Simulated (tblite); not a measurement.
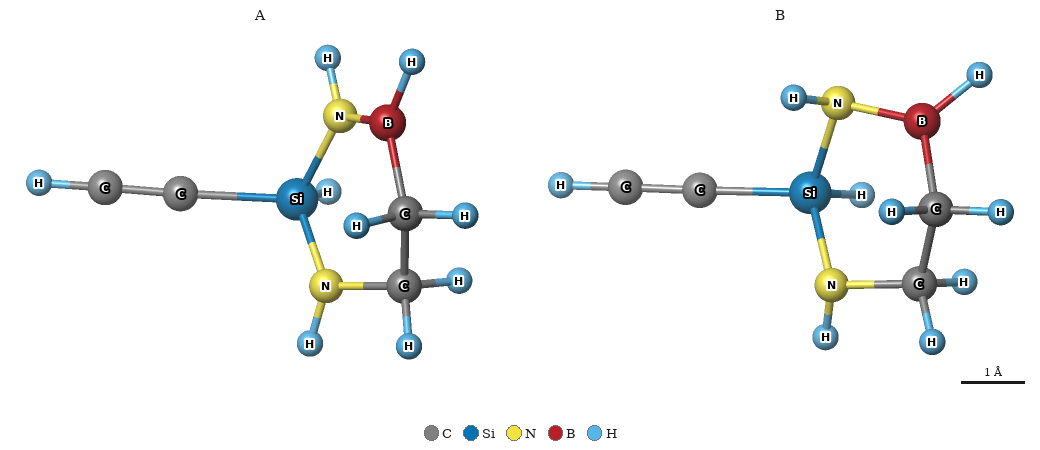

Two geometries of C4H9BN2Si, drawn at one scale. One is the start of a relaxation, the other its converged end. A ball-and-stick model, seen at a tilt.

Method: GFN2-xTB geometry optimisation, gas phase in tblite 0.8.0. 

Which geometry has the lower energy?

Answer. Structure A is the relaxed one. The energy falls by 133.5 kJ/mol in 119 geometry steps. The atom that moves furthest after the best rigid fit is an H atom (1.77 Å). By element the largest moves are H 1.77 Å, N 0.50 Å, C 0.44 Å, B 0.31 Å, Si 0.26 Å. Near-neighbour distances that change, for instance: B–N 1.524 → 1.392 Å, N–Si 1.808 → 1.712 Å, C–Si 1.803 → 1.854 Å, N–Si 1.788 → 1.745 Å. Among the angles between lasting bonds that change: Si–N–B 107.8° → 125.9°, Si–N–H 106.7° → 119.1°, B–N–H 106.9° → 118.4°. Among other motions, torsion angles change about B–C by about 35°.

The GFN2-xTB geometry optimisation behind this (17 atoms in its input) took 1.5 s of wall time on one thread of Arm Neoverse N1, with a peak memory of 0.18 GiB. The host was shared, so the time is rough.
